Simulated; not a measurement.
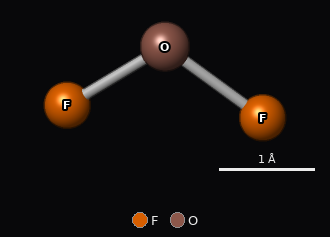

The structure as given in the input (ball-and-stick view, seen at a tilt). Bond lengths as drawn: F–O 1.29 Å.

**Geometry relaxation, with input and output: OF₂ (charge +2) (part 1 of 2)**

The run: geometry relaxation of OF₂, charge +2. Method and program: HF/6-31G*, UHF.

The run did not end well. The geometry was optimised with HF/6-31G*.

**What the program printed**
```
The last accepted step is kept in runs//last_step.txt (removed where the run ends without a failure and the disk answers)
Functional definition: HF
  name "HF"
  exchange = exact_x
  correlation = 0
409 factors; integrals over basis functions are off by at most 9.0e-5 eV
mean field evaluation 1: about -7392.2957 eV, gradient 5.1e1 eV
mean field evaluation 2: about -7392.3474 eV, gradient 5.2e1 eV
mean field evaluation 4: about -7401.2379 eV, gradient 4.0e0 eV
mean field evaluation 8: about -7401.5367 eV, gradient 6.5e-1 eV
mean field evaluation 16: about -7401.7003 eV, gradient 1.1e0 eV
mean field evaluation 32: about -7403.4207 eV, gradient 2.9e-1 eV
mean field evaluation 64: about -7401.5481 eV, gradient 9.7e-4 eV
mean field evaluation 96: about -7403.0355 eV, gradient 1.3e0 eV
mean field evaluation 128: about -7403.4059 eV, gradient 4.1e-1 eV
mean field evaluation 160: about -7392.5711 eV, gradient 1.8e1 eV
mean field evaluation 192: about -7393.8684 eV, gradient 3.1e0 eV
mean field -7403.42289148 eV, -272.0707730414 hartree, gradient 3.4e-5 eV, S^2 1.003259; 6 other end points of the search recorded, 0 dependent functions left out
the calculation of the forces begins
reference -7403.42289148 eV, -272.0707730414 hartree; 12, 12 occupied and 33, 33 virtual orbitals, 409 factors
relax step   1: F+E_penalty+E_count = -7403.42289148 eV  Δ(F+E_penalty+E_count) = +0.000e0 eV  max|allowed force component| = 2.470e0 eV/Å  Δτ_max = 0.0000 Å  (526 SCF iters, accepted)
these checks for a lower state are left out or cut short: starts, cluster_reference, orbital_swaps, neighbouring_geometries, increment
409 factors; integrals over basis functions are off by at most 9.1e-5 eV
mean field evaluation 224: about -7403.3235 eV, gradient 3.3e-3 eV
mean field -7403.50677326 eV, -272.0738556400 hartree, gradient 1.7e-5 eV, S^2 1.047143; 1 other end points of the search recorded, 0 dependent functions left out
[... from here on the field's lines of each further geometry are left out, up to the last ...]
relax step   2: F+E_penalty+E_count = -7403.50677326 eV  Δ(F+E_penalty+E_count) = -8.388e-2 eV  max|allowed force component| = 2.140e0 eV/Å  Δτ_max = 0.0142 Å  (137 SCF iters, accepted)
relax step   3: F+E_penalty+E_count = -7404.40341964 eV  Δ(F+E_penalty+E_count) = -8.966e-1 eV  max|allowed force component| = 5.471e0 eV/Å  Δτ_max = 0.1103 Å  (368 SCF iters, accepted)
relax step   4: F+E_penalty+E_count = -7405.55395649 eV  Δ(F+E_penalty+E_count) = -1.151e0 eV  max|allowed force component| = 4.942e0 eV/Å  Δτ_max = 0.0980 Å  (139 SCF iters, accepted)
relax step   5: F+E_penalty+E_count = -7407.03975655 eV  Δ(F+E_penalty+E_count) = -1.486e0 eV  max|allowed force component| = 3.148e0 eV/Å  Δτ_max = 0.1462 Å  (354 SCF iters, accepted)
relax step   6: F+E_penalty+E_count = -7408.45488966 eV  Δ(F+E_penalty+E_count) = -1.415e0 eV  max|allowed force component| = 2.793e0 eV/Å  Δτ_max = 0.1971 Å  (254 SCF iters, accepted)
relax step   7: F+E_penalty+E_count = -7408.97261134 eV  Δ(F+E_penalty+E_count) = -5.177e-1 eV  max|allowed force component| = 2.509e0 eV/Å  Δτ_max = 0.0975 Å  (161 SCF iters, accepted)
relax step   8: F+E_penalty+E_count = -7409.65495857 eV  Δ(F+E_penalty+E_count) = -6.823e-1 eV  max|allowed force component| = 2.147e0 eV/Å  Δτ_max = 0.1487 Å  (190 SCF iters, accepted)
relax step   9: F+E_penalty+E_count = -7410.42070453 eV  Δ(F+E_penalty+E_count) = -7.657e-1 eV  max|allowed force component| = 2.741e0 eV/Å  Δτ_max = 0.1948 Å  (409 SCF iters, accepted)
relax step  10: F+E_penalty+E_count = -7410.81837737 eV  Δ(F+E_penalty+E_count) = -3.977e-1 eV  max|allowed force component| = 1.834e0 eV/Å  Δτ_max = 0.0973 Å  (157 SCF iters, accepted)
relax step  11: F+E_penalty+E_count = -7411.22411070 eV  Δ(F+E_penalty+E_count) = -4.057e-1 eV  max|allowed force component| = 1.184e0 eV/Å  Δτ_max = 0.1480 Å  (160 SCF iters, accepted)
relax step  12: F+E_penalty+E_count = -7411.61902117 eV  Δ(F+E_penalty+E_count) = -3.949e-1 eV  max|allowed force component| = 7.577e-1 eV/Å  Δτ_max = 0.1948 Å  (156 SCF iters, accepted)
relax step  13: F+E_penalty+E_count = -7411.93099011 eV  Δ(F+E_penalty+E_count) = -3.120e-1 eV  max|allowed force component| = 5.167e-1 eV/Å  Δτ_max = 0.1918 Å  (163 SCF iters, accepted)
relax step  14: F+E_penalty+E_count = -7412.19242451 eV  Δ(F+E_penalty+E_count) = -2.614e-1 eV  max|allowed force component| = 4.070e-1 eV/Å  Δτ_max = 0.1929 Å  (151 SCF iters, accepted)
relax step  95: F+E_penalty+E_count = -7414.76991966 eV  Δ(F+E_penalty+E_count) = -5.138e-3 eV  max|allowed force component| = 1.231e-2 eV/Å  Δτ_max = 0.1950 Å  (216 SCF iters, accepted)
relax step  96: F+E_penalty+E_count = -7414.77495348 eV  Δ(F+E_penalty+E_count) = -5.034e-3 eV  max|allowed force component| = 1.207e-2 eV/Å  Δτ_max = 0.1950 Å  (212 SCF iters, accepted)
relax step  97: F+E_penalty+E_count = -7414.77988656 eV  Δ(F+E_penalty+E_count) = -4.933e-3 eV  max|allowed force component| = 1.183e-2 eV/Å  Δτ_max = 0.1950 Å  (221 SCF iters, accepted)
relax step  98: F+E_penalty+E_count = -7414.78472190 eV  Δ(F+E_penalty+E_count) = -4.835e-3 eV  max|allowed force component| = 1.160e-2 eV/Å  Δτ_max = 0.1950 Å  (211 SCF iters, accepted)
relax step  99: F+E_penalty+E_count = -7414.78946236 eV  Δ(F+E_penalty+E_count) = -4.740e-3 eV  max|allowed force component| = 1.137e-2 eV/Å  Δτ_max = 0.1950 Å  (220 SCF iters, accepted)
relax step 100: F+E_penalty+E_count = -7414.79411070 eV  Δ(F+E_penalty+E_count) = -4.648e-3 eV  max|allowed force component| = 1.116e-2 eV/Å  Δτ_max = 0.1950 Å  (211 SCF iters, accepted)
relax step 101: F+E_penalty+E_count = -7414.79866959 eV  Δ(F+E_penalty+E_count) = -4.559e-3 eV  max|allowed force component| = 1.094e-2 eV/Å  Δτ_max = 0.1950 Å  (219 SCF iters, accepted)
relax step 102: F+E_penalty+E_count = -7414.80314156 eV  Δ(F+E_penalty+E_count) = -4.472e-3 eV  max|allowed force component| = 1.074e-2 eV/Å  Δτ_max = 0.1950 Å  (211 SCF iters, accepted)
relax step 103: F+E_penalty+E_count = -7414.80752908 eV  Δ(F+E_penalty+E_count) = -4.388e-3 eV  max|allowed force component| = 1.054e-2 eV/Å  Δτ_max = 0.1950 Å  (219 SCF iters, accepted)
relax step 104: F+E_penalty+E_count = -7414.81183452 eV  Δ(F+E_penalty+E_count) = -4.305e-3 eV  max|allowed force component| = 1.035e-2 eV/Å  Δτ_max = 0.1950 Å  (212 SCF iters, accepted)
relax step 105: F+E_penalty+E_count = -7414.81606015 eV  Δ(F+E_penalty+E_count) = -4.226e-3 eV  max|allowed force component| = 1.016e-2 eV/Å  Δτ_max = 0.1950 Å  (220 SCF iters, accepted)
relax step 106: F+E_penalty+E_count = -7414.82020816 eV  Δ(F+E_penalty+E_count) = -4.148e-3 eV  max|allowed force component| = 9.973e-3 eV/Å  Δτ_max = 0.1950 Å  (219 SCF iters, accepted)
relax step 107: F+E_penalty+E_count = -7414.82428068 eV  Δ(F+E_penalty+E_count) = -4.073e-3 eV  max|allowed force component| = 9.794e-3 eV/Å  Δτ_max = 0.1950 Å  (227 SCF iters, accepted)
the calculation of the forces begins
reference -7414.82827975 eV, -272.4899133297 hartree; 12, 12 occupied and 33, 33 virtual orbitals, 399 factors
relax step 108: F+E_penalty+E_count = -7414.82827975 eV  Δ(F+E_penalty+E_count) = -3.999e-3 eV  max|allowed force component| = 9.620e-3 eV/Å  Δτ_max = 0.1950 Å  (216 SCF iters, accepted)
these checks for a lower state are left out or cut short: starts, cluster_reference, orbital_swaps, neighbouring_geometries, increment
399 factors; integrals over basis functions are off by at most 1.6e-4 eV
mean field -7414.83220733 eV, -272.4900576655 hartree, gradient 2.8e-10 eV, S^2 3.011612; 1 other end points of the search recorded, 0 dependent functions left out
the calculation of the forces begins
reference -7414.83220733 eV, -272.4900576655 hartree; 12, 12 occupied and 33, 33 virtual orbitals, 399 factors
relax step 109: F+E_penalty+E_count = -7414.83220733 eV  Δ(F+E_penalty+E_count) = -3.928e-3 eV  max|allowed force component| = 9.451e-3 eV/Å  Δτ_max = 0.1950 Å  (227 SCF iters, accepted)
399 factors; integrals over basis functions are off by at most 1.6e-4 eV
mean field evaluation 2688: about -7033.4428 eV, gradient 1.4e2 eV
mean field evaluation 2720: about -7410.9082 eV, gradient 7.6e0 eV
mean field evaluation 2752: about -7411.1159 eV, gradient 3.0e-1 eV
mean field evaluation 2784: about -7411.2127 eV, gradient 9.8e-2 eV
mean field evaluation 2816: about -7405.0951 eV, gradient 3.1e0 eV
mean field evaluation 2848: about -7412.6465 eV, gradient 2.2e1 eV
mean field evaluation 2880: about -7414.7540 eV, gradient 4.9e0 eV
mean field evaluation 2912: about -7414.8284 eV, gradient 9.9e-1 eV
mean field evaluation 2944: about -7414.8321 eV, gradient 9.7e-3 eV
mean field evaluation 2976: about -7414.8321 eV, gradient 2.1e-3 eV
mean field evaluation 3008: about -7414.8322 eV, gradient 9.9e-6 eV
mean field evaluation 3040: about -7409.4226 eV, gradient 3.0e1 eV
mean field evaluation 3072: about -7412.4823 eV, gradient 2.2e0 eV
mean field evaluation 3104: about -7412.5273 eV, gradient 2.3e0 eV
mean field evaluation 3136: about -7412.1453 eV, gradient 2.0e0 eV
mean field evaluation 3168: about -7400.6078 eV, gradient 2.0e-3 eV
mean field evaluation 3200: about -7411.2416 eV, gradient 2.4e-1 eV
```

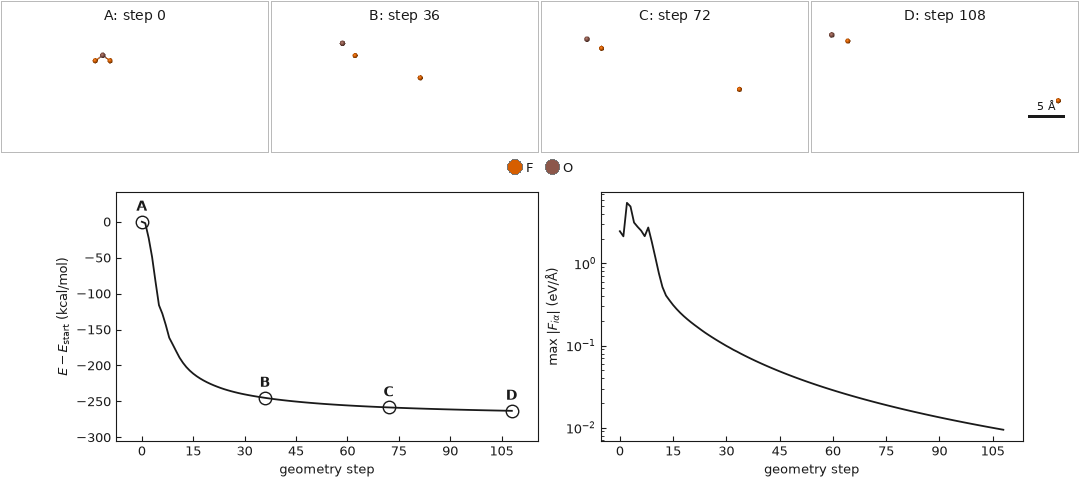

Frames of the relaxation (ball-and-stick view, seen on its broad side) above the curves, on which the letters mark them (the first geometry is step 0 here and step 1 in the log).

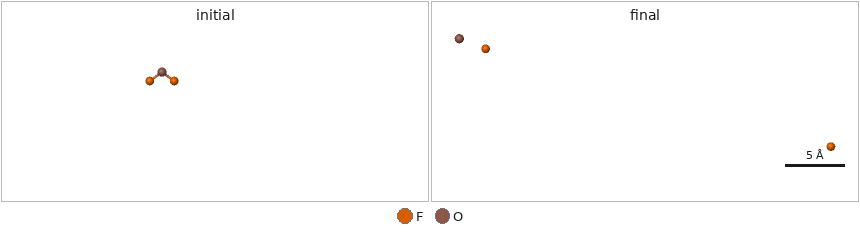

Before (left) and after (right) the relaxation, at one scale (ball-and-stick view, seen on its broad side). The run was cut off at its time limit before the relaxation converged, so the last structure is only a point on the way. The largest move after the best rigid fit is that of F3, 20.14 Å. Largest moves by element: F 20.14 Å, O 11.67 Å. Distances before and after: O2–F3 1.290 → 33.014 Å, F1–O2 1.290 → 2.408 Å. Bonds break: F1–O2 (1.29 → 2.41 Å), O2–F3 (1.29 → 33.01 Å). After 108 geometry steps the energy has fallen by 263.1 kcal/mol. Largest force component: 2.5 eV/Å at the start, 0.0095 eV/Å at the end. (Atoms are counted from 1 in the order of the input.)

**Trajectory as extended XYZ (Å, eV, eV/Å), 59 of the 109 frames kept, from step=1 to step=109**
```
3
Properties=species:S:1:pos:R:3:forces:R:3 step=1 energy=-7403.42289
F     0.9107   -0.3090    0.4682    1.3491  -1.3178   0.5994
O     0.0006    0.5064    0.0558    0.0031   2.4700   0.2722
F    -0.9114   -0.1974   -0.5240   -1.3523  -1.1522  -0.8716
3
Properties=species:S:1:pos:R:3:forces:R:3 step=3 energy=-7404.40342
F     1.0076   -0.3717    0.5148    0.8271  -0.4423   0.4075
O     0.0008    0.6199    0.0683    4.6440   4.7766   3.0830
F    -1.0084   -0.2482   -0.5831   -5.4711  -4.3343  -3.4905
3
Properties=species:S:1:pos:R:3:forces:R:3 step=5 energy=-7407.03976
F     1.0747   -0.3808    0.5507    1.0135  -0.7522   0.4763
O     0.1233    0.7286    0.1477    2.1349   3.0076   1.5062
F    -1.1979   -0.3478   -0.6984   -3.1484  -2.2554  -1.9825
3
Properties=species:S:1:pos:R:3:forces:R:3 step=7 energy=-7408.97261
F     1.1439   -0.4225    0.5843    0.9674  -1.2954   0.3914
O     0.2714    0.9153    0.2498    0.6034   2.5095   0.6074
F    -1.4153   -0.4928   -0.8342   -1.5708  -1.2140  -0.9988
3
Properties=species:S:1:pos:R:3:forces:R:3 step=8 energy=-7409.65496
F     1.1687   -0.4586    0.5940    0.7139  -1.1909   0.2631
O     0.3451    1.0329    0.3033    0.4446   2.1474   0.4802
F    -1.5138   -0.5742   -0.8974   -1.1585  -0.9565  -0.7434
3
Properties=species:S:1:pos:R:3:forces:R:3 step=10 energy=-7410.81838
F     1.2221   -0.5722    0.6110    0.4912  -1.1063   0.1496
O     0.4503    1.2901    0.3895    0.3084   1.8340   0.3708
F    -1.6724   -0.7178   -1.0005   -0.7996  -0.7277  -0.5204
3
Properties=species:S:1:pos:R:3:forces:R:3 step=12 energy=-7411.61902
F     1.2342   -0.6505    0.6091    0.0615  -0.1990   0.0121
O     0.6199    1.5601    0.5125    0.5038   0.7577   0.3607
F    -1.8541   -0.9095   -1.1216   -0.5652  -0.5587  -0.3728
3
Properties=species:S:1:pos:R:3:forces:R:3 step=14 energy=-7412.19243
F     1.2246   -0.6503    0.6038    0.0002   0.0386   0.0043
O     0.8652    1.8039    0.6745    0.4068   0.3639   0.2641
F    -2.0898   -1.1536   -1.2783   -0.4070  -0.4025  -0.2684
3
Properties=species:S:1:pos:R:3:forces:R:3 step=16 energy=-7412.58663
F     1.2235   -0.5946    0.6093    0.0024   0.1071   0.0130
O     1.1168    1.9924    0.8338    0.3094   0.1935   0.1918
F    -2.3404   -1.3977   -1.4432   -0.3118  -0.3006  -0.2048
3
Properties=species:S:1:pos:R:3:forces:R:3 step=18 energy=-7412.87752
F     1.2311   -0.4918    0.6248    0.0140   0.1235   0.0212
O     1.3644    2.1299    0.9853    0.2370   0.1102   0.1427
F    -2.5955   -1.6381   -1.6101   -0.2509  -0.2337  -0.1639
3
Properties=species:S:1:pos:R:3:forces:R:3 step=20 energy=-7413.10644
F     1.2513   -0.3504    0.6514    0.0251   0.1213   0.0271
O     1.6049    2.2233    1.1281    0.1843   0.0661   0.1089
F    -2.8561   -1.8728   -1.7795   -0.2094  -0.1874  -0.1360
3
Properties=species:S:1:pos:R:3:forces:R:3 step=21 energy=-7413.20460
F     1.2658   -0.2706    0.6681    0.0295   0.1162   0.0290
O     1.7224    2.2588    1.1968    0.1635   0.0533   0.0960
F    -2.9882   -1.9882   -1.8649   -0.1930  -0.1694  -0.1250
3
Properties=species:S:1:pos:R:3:forces:R:3 step=23 energy=-7413.37568
F     1.3029   -0.1022    0.7070    0.0352   0.1003   0.0304
O     1.9523    2.3172    1.3299    0.1308   0.0404   0.0765
F    -3.2552   -2.2149   -2.0369   -0.1661  -0.1407  -0.1069
3
Properties=species:S:1:pos:R:3:forces:R:3 step=25 energy=-7413.52234
F     1.3527    0.0695    0.7533    0.0378   0.0850   0.0301
O     2.1781    2.3749    1.4607    0.1060   0.0334   0.0621
F    -3.5308   -2.4444   -2.2140   -0.1438  -0.1184  -0.0922
3
Properties=species:S:1:pos:R:3:forces:R:3 step=27 energy=-7413.64388
F     1.4128    0.2377    0.8048    0.0371   0.0688   0.0280
O     2.3899    2.4257    1.5830    0.0891   0.0327   0.0527
F    -3.8027   -2.6634   -2.3879   -0.1262  -0.1015  -0.0807
3
Properties=species:S:1:pos:R:3:forces:R:3 step=29 energy=-7413.74889
F     1.4803    0.4035    0.8602    0.0360   0.0573   0.0261
O     2.5965    2.4765    1.7025    0.0756   0.0307   0.0450
F    -4.0768   -2.8800   -2.5627   -0.1116  -0.0880  -0.0711
```
